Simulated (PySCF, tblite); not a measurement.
# C2H4Br2, a complex of two parts: NMR shifts, interaction energy, infrared bands, spin-spin couplings and core binding energies

What NMR shifts, interaction energy, infrared bands, spin-spin couplings and core binding energies should one expect for `BrBr` with `C=C`?

Computed with tblite 0.8.0 and PySCF 2.14.0; each step states its level. No surroundings beyond the atoms listed, unless a continuum is named. Atoms count from 0, parts from 1.

### Step 1. Starting point

8 atoms, charge 0, multiplicity 1; geometry: rigid parts in contact. Parts: 1 = atoms 0–1, `BrBr`, charge 0; 2 = atoms 2–7, `C=C`, charge 0.

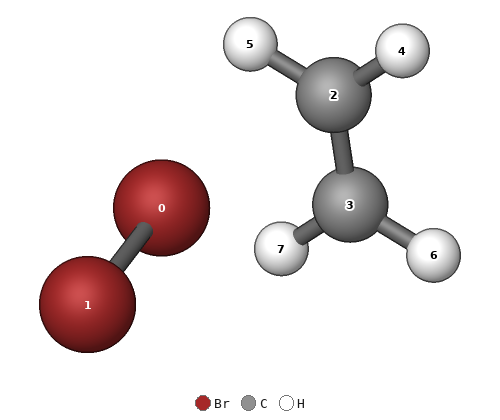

The starting geometry (bromine red, carbon grey, hydrogen white), atoms numbered.

### Step 2. Search for minima with GFN2-xTB

The job: settings as JSON, then the geometry in Å.

```
{"job": {"kind": "dock", "xc": "GFN2-xTB", "basis": "xTB"}, "charge": 0, "multiplicity": 1, "parts": [{"atoms": "0-1", "charge": 0, "multiplicity": 1}, {"atoms": "2-7", "charge": 0, "multiplicity": 1}]}
Br     1.140749     0.001074     0.006196
Br    -1.140749    -0.001074    -0.006196
C      3.883183     0.940596     0.318398
C      3.805074     0.557725     1.575408
H      3.887025     1.980973     0.037412
H      3.946601     0.232307    -0.491520
H      3.741687     1.265939     2.385377
H      3.801057    -0.482833     1.856282
```

With the program's defaults for keys left out, this is: GFN2-xTB search for minima from random contacts, gas phase.

Launch:

```bash
$ OMP_NUM_THREADS=1 python cluster_run.py task.json out
```

One launch serves the whole session: the jobs run in the order shown.

The program printed:

```text
step      E/eV     max force
  0    -393.04990    0.364
  1    -393.05265    0.315
  2    -393.05774    0.299
  3    -393.07881    0.353
  4    -393.08458    0.356
  5    -393.10011    0.284
  6    -393.10978    0.255
  7    -393.11662    0.210
  8    -393.12041    0.159
  9    -393.12265    0.132
 10    -393.12399    0.100
 11    -393.12510    0.101
 12    -393.12606    0.083
 13    -393.12680    0.088
 14    -393.12740    0.083
 15    -393.12798    0.063
 16    -393.12850    0.060
 17    -393.12886    0.067
 18    -393.12912    0.072
 19    -393.12950    0.070
 20    -393.13029    0.100
 21    -393.13192    0.153
 22    -393.13443    0.195
 23    -393.13719    0.193
 24    -393.14010    0.135
 25    -393.14127    0.079
 26    -393.14194    0.070
 27    -393.14236    0.041
 28    -393.14247    0.017
 29    -393.14250    0.016
 30    -393.14253    0.017
 31    -393.14257    0.017
 32    -393.14261    0.016
 33    -393.14264    0.015
 34    -393.14268    0.018
 35    -393.14273    0.023
 36    -393.14282    0.026
 37    -393.14297    0.030
 38    -393.14319    0.035
 39    -393.14341    0.036
 40    -393.14354    0.027
 41    -393.14359    0.017
 42    -393.14362    0.014

distinct minima (kcal/mol above the one taken): 0.00 0.78 0.57 -0.29 0.94
by PBE0-D3(BJ)/def2-SVP single points: 0.00 3.75 4.05 4.30 -
binding energy -1.946 kcal/mol
```

Along the way: (not every step is listed)

| step | energy from step 0 (eV) | largest force (eV/Å) |
| --- | --- | --- |
| 0 | 0.0000 | 0.3638 |
| 1 | -0.0028 | 0.3149 |
| 2 | -0.0078 | 0.2987 |
| 3 | -0.0289 | 0.3535 |
| 4 | -0.0347 | 0.3565 |
| 5 | -0.0502 | 0.2840 |
| 6 | -0.0599 | 0.2551 |
| 7 | -0.0667 | 0.2101 |
| 8 | -0.0705 | 0.1594 |
| 10 | -0.0741 | 0.0995 |
| 12 | -0.0762 | 0.0832 |
| 14 | -0.0775 | 0.0827 |
| 16 | -0.0786 | 0.0597 |
| 18 | -0.0792 | 0.0717 |
| 20 | -0.0804 | 0.0993 |
| 22 | -0.0845 | 0.1950 |
| 24 | -0.0902 | 0.1351 |
| 26 | -0.0920 | 0.0706 |
| 28 | -0.0926 | 0.0175 |
| 30 | -0.0926 | 0.0175 |
| 32 | -0.0927 | 0.0168 |
| 34 | -0.0928 | 0.0182 |
| 36 | -0.0929 | 0.0263 |
| 37 | -0.0931 | 0.0302 |
| 38 | -0.0933 | 0.0348 |
| 39 | -0.0935 | 0.0358 |
| 40 | -0.0936 | 0.0267 |
| 41 | -0.0937 | 0.0169 |
| 42 | -0.0937 | 0.0135 |

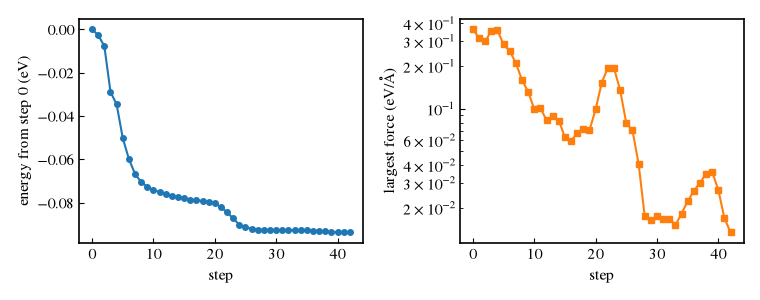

Energy and largest force along the relaxation.

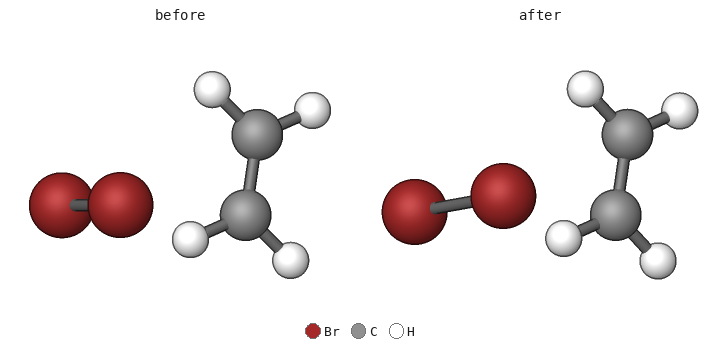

Before and after, at one scale.

Distances of close pairs at the start and the end, largest changes first:

| bond | before (Å) | after (Å) | change (Å) |
| --- | --- | --- | --- |
| Br0–Br1 | 2.282 | 2.306 | +0.024 |
| C2–C3 | 1.316 | 1.321 | +0.005 |
| C3–H7 | 1.078 | 1.077 | -0.001 |
| C2–H5 | 1.078 | 1.077 | -0.001 |
| C3–H6 | 1.078 | 1.077 | -0.001 |
| C2–H4 | 1.078 | 1.077 | -0.000 |

Contacts between the parts in the structure taken on (a selection, picked against the atoms' radii; other short pairs can be missing):

| atoms | distance (Å) | kind (by distance and angle) | angle (°) |
| --- | --- | --- | --- |
| Br0···C2 | 3.13 | inside the van der Waals sum | – |

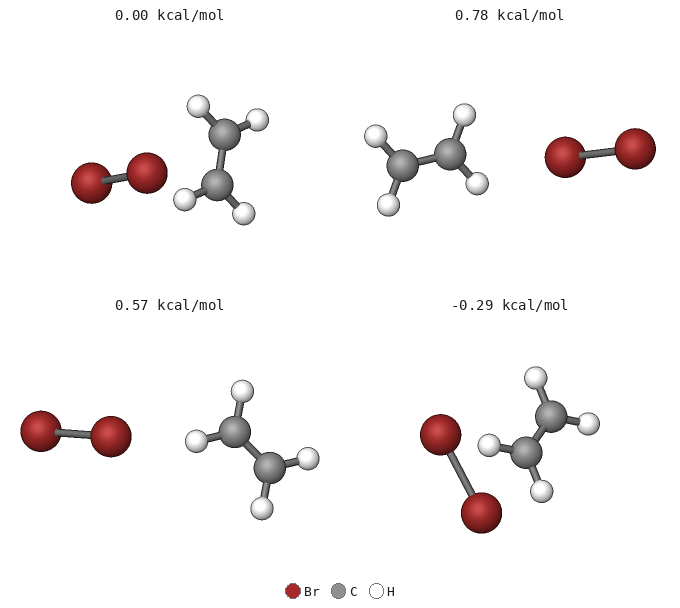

The minima found from 6 starts, with xTB energies counted from the one taken on, which the DFT single points put lowest.

### Step 3. Optimising the geometry at PBE0-D3(BJ)/def2-SVPD

The job: settings as JSON, then the geometry in Å.

```
{"job": {"xc": "PBE0", "basis": "def2-SVPD", "d3": "d3bj", "grid": 2, "kind": "geom", "shake": 0.01}, "charge": 0, "multiplicity": 1, "parts": [{"atoms": "0-1", "charge": 0, "multiplicity": 1}, {"atoms": "2-7", "charge": 0, "multiplicity": 1}]}
Br     0.920526     0.215314     0.290791
Br    -1.325170    -0.145758    -0.209909
C      3.936921     0.918888     0.293399
C      3.896590     0.547382     1.561279
H      3.879299     1.947657    -0.004425
H      4.126482     0.216002    -0.491631
H      3.711693     1.249344     2.362307
H      3.964362    -0.482673     1.851645
```

The program printed:

```text
step   0  E = -5225.52358176  max force = 0.014323
step   1  E = -5225.52639518  max force = 0.001695
step   2  E = -5225.52651685  max force = 0.001123
step   3  E = -5225.52659369  max force = 0.000755
step   4  E = -5225.52661645  max force = 0.000416
step   5  E = -5225.52662999  max force = 0.000288
optimisation converged
```

Run time: 62 s. Hardware: 1 thread of Arm Neoverse V1, shared host; peak memory 0.64 GiB.

Relaxation path:

| step | energy from step 0 (eV) | largest force component (eV/Å) |
| --- | --- | --- |
| 0 | 0.0000 | 0.7365 |
| 1 | -0.0766 | 0.0872 |
| 2 | -0.0799 | 0.0577 |
| 3 | -0.0820 | 0.0388 |
| 4 | -0.0826 | 0.0214 |
| 5 | -0.0829 | 0.0148 |

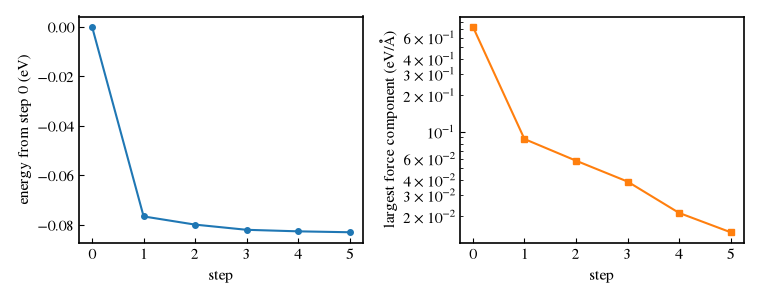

Energy and largest force along the relaxation.

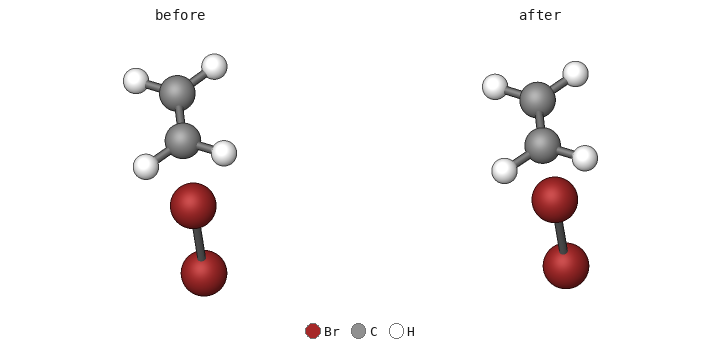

The geometry before (left) and after (right).

Close pairs (by a distance rule), those that changed most:

| bond | before (Å) | after (Å) | change (Å) |
| --- | --- | --- | --- |
| Br0–Br1 | 2.329 | 2.353 | +0.024 |
| C2–H5 | 1.071 | 1.092 | +0.021 |
| C2–C3 | 1.322 | 1.342 | +0.020 |
| C3–H7 | 1.072 | 1.092 | +0.020 |
| C2–H4 | 1.073 | 1.092 | +0.019 |
| C3–H6 | 1.081 | 1.092 | +0.011 |

The next job starts from the end point, and lists it.

| at the end point | value |
| --- | --- |
| rotational constants (GHz, main isotopes) | 24.636, 0.847, 0.829 |
| dipole moment (D) | 2.65 |

Contacts at the end point (a selection, picked against the atoms' radii; other short pairs can be missing):

| atoms | distance (Å) | kind (by distance and angle) | angle (°) |
| --- | --- | --- | --- |
| Br0···C2 | 2.86 | inside the van der Waals sum | – |

Against the parts relaxed at this level the binding energy is -6.90 kcal/mol, without counterpoise.

### Step 4. NMR shieldings: PBE0/pcSseg-2

The job: settings as JSON, then the geometry in Å.

```
{"job": {"kind": "nmr", "xc": "PBE0", "basis": "pcSseg-2"}, "charge": 0, "multiplicity": 1, "parts": [{"atoms": "0-1", "charge": 0, "multiplicity": 1}, {"atoms": "2-7", "charge": 0, "multiplicity": 1}]}
Br     1.068268     0.269253     0.350099
Br    -1.211814    -0.102557    -0.095600
C      3.854237     0.879512     0.203370
C      3.709650     0.488237     1.478899
H      3.769608     1.928775    -0.086603
H      4.082243     0.162492    -0.587648
H      3.501543     1.205443     2.275489
H      3.814729    -0.559401     1.767995
```

Level: GIAO PBE0/pcSseg-2 NMR shielding, non-relativistic, gas phase.

The program printed:

```text
coarse grid: 34912 points
cycle   1  E = -5226.2682610842  dE = -2.431e+00  |g| = 1.359e+00  |ddm| = 2.183e+00
cycle   2  E = -5226.2667644070  dE =  1.497e-03  |g| = 9.371e-01  |ddm| = 4.614e-01
cycle   3  E = -5226.3101031400  dE = -4.334e-02  |g| = 2.028e-01  |ddm| = 3.908e-01
cycle   4  E = -5226.3152740496  dE = -5.171e-03  |g| = 6.252e-02  |ddm| = 1.907e-01
cycle   5  E = -5226.3164464934  dE = -1.172e-03  |g| = 1.372e-02  |ddm| = 6.668e-02
cycle   6  E = -5226.3164834135  dE = -3.692e-05  |g| = 3.477e-03  |ddm| = 1.321e-02
cycle   7  E = -5226.3164853501  dE = -1.937e-06  |g| = 7.049e-04  |ddm| = 2.899e-03
final grid: 70056 points
cycle   8  E = -5226.3164894367  dE = -4.136e-08  |g| = 8.795e-04  |ddm| = 1.824e-03
cycle   9  E = -5226.3164893294  dE =  1.073e-07  |g| = 1.196e-03  |ddm| = 1.411e-03
cycle  10  E = -5226.3164895334  dE = -2.040e-07  |g| = 1.699e-04  |ddm| = 9.180e-04
cycle  11  E = -5226.3164895388  dE = -5.436e-09  |g| = 2.025e-05  |ddm| = 1.431e-04
cycle  12  E = -5226.3164895389  dE = -1.055e-10  |g| = 2.730e-06  |ddm| = 2.369e-05
converged SCF energy = -5226.3164895389

GIAO shielding tensors (ppm)
atom      isotropic    diamagn.    paramagn.     s11        s22        s33       span
  0 Br    2071.495    3123.913   -1052.418   1432.480   1678.389   3103.616   1671.136
  1 Br    1645.530    3124.174   -1478.643    754.471   1053.493   3128.627   2374.156
  2 C       45.667     252.597    -206.930    -78.950     42.455    173.498    252.448
  3 C       45.244     252.576    -207.332    -79.146     41.668    173.210    252.355
  4 H       25.289      30.498      -5.210     20.919     25.648     29.299      8.379
  5 H       25.291      31.071      -5.780     20.808     25.598     29.467      8.659
  6 H       25.301      30.240      -4.939     20.979     25.621     29.302      8.323
  7 H       25.289      30.805      -5.516     20.865     25.554     29.448      8.582

== part 1 alone, relaxed ==
coarse grid: 14664 points
cycle   1  E = -5147.7573943698  dE = -2.402e+00  |g| = 1.354e+00  |ddm| = 1.572e+00
cycle   2  E = -5147.7641966179  dE = -6.802e-03  |g| = 9.194e-01  |ddm| = 3.844e-01
cycle   3  E = -5147.7957198149  dE = -3.152e-02  |g| = 1.509e-01  |ddm| = 2.637e-01
cycle   4  E = -5147.7969847329  dE = -1.265e-03  |g| = 1.509e-02  |ddm| = 6.244e-02
cycle   5  E = -5147.7970402446  dE = -5.551e-05  |g| = 1.707e-03  |ddm| = 1.215e-02
cycle   6  E = -5147.7970406767  dE = -4.321e-07  |g| = 1.875e-04  |ddm| = 1.313e-03
final grid: 26152 points
cycle   7  E = -5147.7970579721  dE = -1.290e-08  |g| = 2.231e-04  |ddm| = 4.280e-04
cycle   8  E = -5147.7970579726  dE = -5.493e-10  |g| = 2.353e-04  |ddm| = 1.947e-04
cycle   9  E = -5147.7970579752  dE = -2.624e-09  |g| = 8.893e-06  |ddm| = 7.328e-05
cycle  10  E = -5147.7970579753  dE = -1.455e-11  |g| = 1.929e-06  |ddm| = 9.163e-06
converged SCF energy = -5147.7970579753

GIAO shielding tensors (ppm)
atom      isotropic    diamagn.    paramagn.     s11        s22        s33       span
  0 Br    1826.130    3120.149   -1294.019   1172.543   1172.543   3133.303   1960.760
  1 Br    1826.130    3120.149   -1294.019   1172.542   1172.543   3133.303   1960.761

== part 2 alone, relaxed ==
coarse grid: 4656 points
cycle   1  E = -78.4915792629  dE = -1.286e-02  |g| = 2.745e-01  |ddm| = 1.468e+00
cycle   2  E = -78.4900938896  dE =  1.485e-03  |g| = 2.863e-01  |ddm| = 3.508e-01
cycle   3  E = -78.5119660318  dE = -2.187e-02  |g| = 5.462e-03  |ddm| = 1.784e-01
cycle   4  E = -78.5119753206  dE = -9.289e-06  |g| = 5.683e-04  |ddm| = 6.235e-03
final grid: 43904 points
cycle   5  E = -78.5133050691  dE = -3.539e-05  |g| = 4.708e-03  |ddm| = 1.605e-02
cycle   6  E = -78.5133046313  dE =  4.378e-07  |g| = 4.907e-03  |ddm| = 5.828e-03
cycle   7  E = -78.5133109370  dE = -6.306e-06  |g| = 8.675e-05  |ddm| = 3.022e-03
cycle   8  E = -78.5133109384  dE = -1.372e-09  |g| = 2.374e-05  |ddm| = 7.802e-05
cycle   9  E = -78.5133109385  dE = -9.680e-11  |g| = 6.634e-06  |ddm| = 1.646e-05
converged SCF energy = -78.5133109385

GIAO shielding tensors (ppm)
atom      isotropic    diamagn.    paramagn.     s11        s22        s33       span
  0 C       49.246     252.442    -203.196    -79.111     59.115    167.735    246.846
  1 C       49.246     252.444    -203.197    -79.112     59.115    167.735    246.847
  2 H       25.493      30.637      -5.144     22.569     25.414     28.497      5.928
  3 H       25.493      30.636      -5.143     22.569     25.414     28.496      5.927
  4 H       25.493      30.639      -5.146     22.569     25.413     28.496      5.928
  5 H       25.493      30.638      -5.145     22.569     25.414     28.496      5.927
```

It took 43 s on 1 thread of Arm Neoverse V1, shared host; peak memory 1.1 GiB.

No reference compound was run at this level, so shieldings alone are listed. Atoms listed in one row are averaged.

| atoms | environment | σ (ppm) |
| --- | --- | --- |
| C2, C3 | carbon bonded to C, 2 H | 45.5 |
| H4, H7 | hydrogen on a carbon bonded to C | 25.29 |
| H5 | hydrogen on a carbon bonded to C | 25.29 |
| H6 | hydrogen on a carbon bonded to C | 25.30 |
| Br1 | bromine bonded to Br | 1646 |
| Br0 | bromine bonded to Br | 2071 |

Charges from the same density, by scheme (e):

| atoms | Mulliken | IAO | Hirshfeld | ESP fit |
| --- | --- | --- | --- | --- |
| Br0 | 0.03 | 0.01 | 0.01 | -0.12 |
| Br1 | -0.12 | -0.11 | -0.09 | -0.04 |
| C2, C3 | -0.13 | -0.28 | -0.08 | -0.30 |

Hirshfeld charges:

| atom | value (e) |
| --- | --- |
| Br0 | 0.01 |
| Br1 | -0.09 |
| C2 | -0.08 |
| C3 | -0.08 |
| H4 | 0.06 |
| H5 | 0.06 |
| H6 | 0.06 |
| H7 | 0.06 |

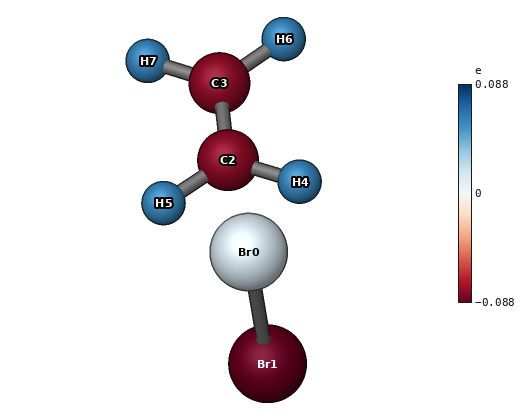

Hirshfeld charges, as colours on the atoms.

Mayer bond orders: Br0–Br1 0.96, C2–C3 1.76.

What binding changes (parts relaxed alone, same level, their own basis):

| atom | σ alone (ppm) | σ in the cluster | shift on binding (ppm) |
| --- | --- | --- | --- |
| Br0 | 1826.13 | 2071.49 | -245.37 |
| Br1 | 1826.13 | 1645.53 | +180.60 |
| C3 | 49.25 | 45.24 | +4.00 |
| C2 | 49.25 | 45.67 | +3.58 |
| H4 | 25.49 | 25.29 | +0.20 |
| H7 | 25.49 | 25.29 | +0.20 |
| H5 | 25.49 | 25.29 | +0.20 |
| H6 | 25.49 | 25.30 | +0.19 |

[end of part 1 of 3]
